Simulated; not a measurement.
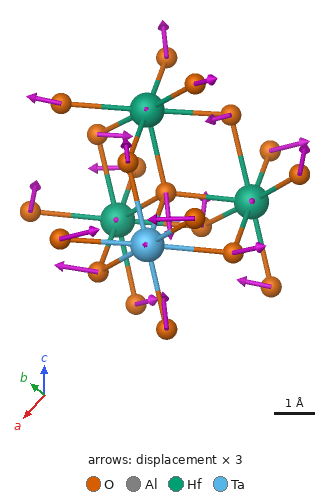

A relaxation of crystalline Hf6TaAlO16 (a generated structure, set up in P1) (coarse preliminary run). The starting structure is drawn; purple arrows show the displacements (the part carried along by the change of the cell is left out), magnified 3 times.

The picture is a ball-and-stick view of the atoms within 4.2 Å of the atom that moves most (axes of the larger cell on standard axes (2 times the calculation's cell)), seen from a free direction.

Case: elements placed on the fluorite lattice with unlike neighbours.

All numbers below come from DFT PBE, scalar-relativistic, plane waves, PAW.

Input file:
```yaml
crystal:
  lattice:
    - [-5.12557136, 5.12557136, 0.0]
    - [-5.12557136, 0.0, 5.12557136]
    - [0.0, 5.12557136, 5.12557136]
  atoms:
    - { symbol: O, position: [0.8802375632, 0.8722852837, 0.3758104447] }
    - { symbol: O, position: [0.3766229808, 0.8707589504, 0.3745613492] }
    - { symbol: O, position: [0.8741639241, 0.374023896, 0.3713322606] }
    - { symbol: O, position: [0.8675012761, 0.8784906203, 0.8773221691] }
    - { symbol: O, position: [0.3774190202, 0.3773731518, 0.3737768666] }
    - { symbol: O, position: [0.3802545976, 0.8721756204, 0.8766989571] }
    - { symbol: O, position: [0.8760232827, 0.3797734794, 0.8745207541] }
    - { symbol: O, position: [0.3703427624, 0.3808282954, 0.872735214] }
    - { symbol: O, position: [0.6284285078, 0.6170967843, 0.1339037644] }
    - { symbol: O, position: [0.1262174422, 0.6242262533, 0.1257998656] }
    - { symbol: O, position: [0.6299750893, 0.1243432768, 0.1310824945] }
    - { symbol: O, position: [0.6249258354, 0.6211472902, 0.6286802083] }
    - { symbol: O, position: [0.120752751, 0.1264517385, 0.1245151802] }
    - { symbol: O, position: [0.1253425731, 0.6328655202, 0.6227369304] }
    - { symbol: O, position: [0.6275841602, 0.1276256845, 0.6259578373] }
    - { symbol: O, position: [0.1260816355, 0.1307478658, 0.6239871869] }
    - { symbol: Al, position: [0.0035131819, 0.9985042283, 0.9992936178] }
    - { symbol: Hf, position: [0.5014551763, 0.0039598093, 0.9998777469] }
    - { symbol: Hf, position: [0.9958205377, 0.4956893623, 0.0036778325] }
    - { symbol: Hf, position: [0.5020367741, 0.4984061858, 0.9990667008] }
    - { symbol: Hf, position: [0.5005675955, 0.0030378811, 0.4972943166] }
    - { symbol: Hf, position: [0.0003213215, 0.4976887849, 0.5035149641] }
    - { symbol: Hf, position: [0.4978287951, 0.5033656766, 0.4985548851] }
    - { symbol: Ta, position: [0.9973966561, 0.9988399298, 0.4986248595] }
  symmetry: { detect: false }
basis:
  ecutwfc: 420
kpoints:
  mp_grid: { grid: [2, 2, 2], shift: [0.5, 0.5, 0.5] }
hamiltonian:
  xc: pbe
scf:
  occupations: { method: gaussian, width: 0.1 }
  lower_state_search: "off"
output:
  forces: true
  stress: true
  eigenvalues: true
relax:
  adjacent_minimum: "off"
  f_tol: 0.04
  max_steps: 50
  cell: { stress_tol: 0.3 }
```

Command:
```bash
dft run input.yaml --threads 4 --pin off --max-ram 9216MiB --backend cpu --events-out ev --progress --plain --runs-dir out
```

What happened in the run?

Answer. Over 7 accepted moves (8 points after the start) the energy falls by 147 meV per atom. The largest force component goes from 1.3 to 0.027 eV/Å. Pressure: −10.00 GPa at the start and −0.14 GPa at the end. At 1 point the geometry stayed and the basis and grid were re-selected for the new cell (energy shift of 1.0 meV per atom at most each time). The largest moves relative to the cell, 0.41 Å, are those of O1 and O2. O2 goes roughly along −c. Largest moves by element: O 0.41 Å, Hf 0.05 Å, Ta 0.05 Å, Al 0.04 Å. The drawn cell changes as follows: a 10.251 → 10.205 Å (−0.4 %), b 10.251 → 10.041 Å (−2.1 %), c 7.249 → 7.261 Å (+0.2 %); the volume changes by −2.2 %. Among the contacts that change: O2–Hf23 2.174 → 2.574 Å, O3–Hf23 2.228 → 2.567 Å, O4–Ta24 2.242 → 1.925 Å, O13–Ta24 2.214 → 2.478 Å. Bond angles that change, for instance: Hf21–O2–Hf23 110.4° → 96.8°, Hf18–O2–Hf23 111.1° → 98.8°, Hf18–O2–Ta24 109.1° → 120.5°. The space group, which depends on the tolerance, stays P1 (No. 1). The run took 45 s on 4 threads of Intel(R) Xeon(R) 6975P-C (Granite Rapids) (shared host), peak memory 1.2 GiB.
